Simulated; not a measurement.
# Rb on the Al(111) surface

Rb atoms on one face of an Al(111) slab of four planes, one for every 16 atoms of the outermost plane. The atoms were relaxed with PBE with D3(BJ) dispersion. Deeper planes are drawn paler.

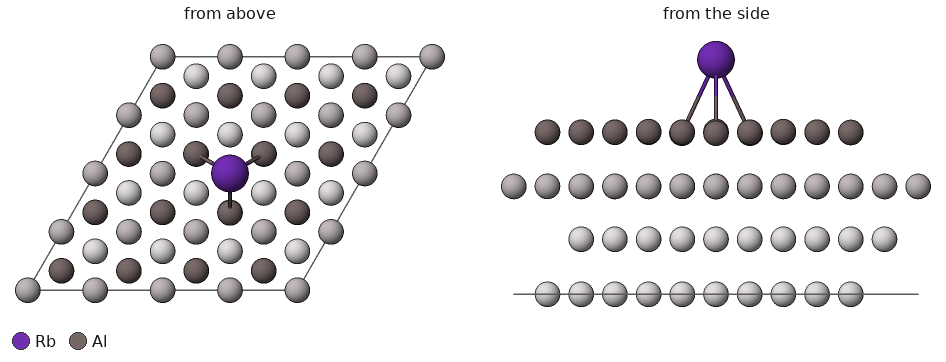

Each Rb sits in a hollow between three atoms, 3.08 Å above the outermost plane of Al, with Rb–Al distances of 3.54 Å. An atom of the second plane lies straight below, which makes it the hcp hollow. Whether another site would be lower in energy isn't told by this run.

Cost of the run (relaxation of atoms, PBE-D3(BJ), RbAl64, 65 atoms, k-mesh 3×3×1, cutoff 420 eV): 3.4 min of wall time on 4 threads of Intel Xeon 6975P-C (Granite Rapids), shared host.
